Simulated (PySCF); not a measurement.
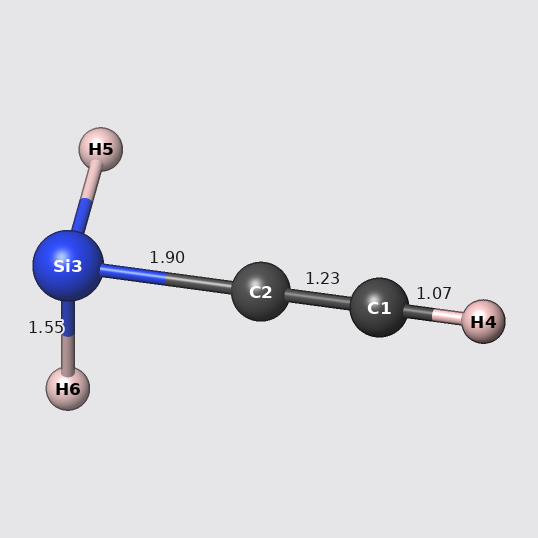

The numbers beside the sticks are distances in Å. Sticks don't show bond order. State: charge −1, singlet. Computed geometry: PBE0-D3(BJ)/def2-SVP optimisation. No frequency run is at hand to confirm it as a minimum.

> Which of the marked bonds are single, double, triple or aromatic?

C1–C2 triple; C1–H4 single; C2–Si3 single; Si3–H6 single. This is one Lewis structure.

> Give the structure as SMILES.

C#C[SiH2-]

The PBE0-D3(BJ)/def2-SVP geometry optimisation behind this (6 atoms in its input) took 7.7 s of wall time on one thread (processor not recorded).
